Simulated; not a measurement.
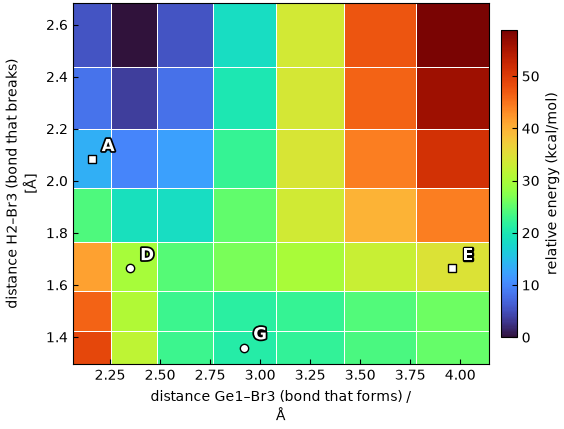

The reacting system BrGeH₃ (fragments GeH₂ + BrH where the first distance is long, BrGeH + H₂ where the second is long). Coordinates scanned: (1) distance Ge1–Br3 (bond that forms); (2) distance H2–Br3 (bond that breaks). Relaxed at each point: all other coordinates. Grid: 7 × 7 points. Points are written as (first, second). Energies are in kcal/mol, from the lowest grid point. Energies and slopes of some neighbouring points disagree (a jump in structure or state, or too coarse a mesh). The reference is spin-restricted, so regions where a bond is pulled apart into radicals lie too high. These are results of RKS BHLYP-D4/def2-TZVP, not measurements.

In the figure: one coloured cell a grid point, lettered points.

Q: Rank the lettered points by energy, lowest first.

A: A (13.6 kcal/mol), G (21.0 kcal/mol), D (29.7 kcal/mol), E (34.4 kcal/mol).

Time and hardware: the run behind this (5 atoms in its input) needed 17 min of wall time on one thread of Arm Neoverse V2. The host was shared, and the program was a development build.
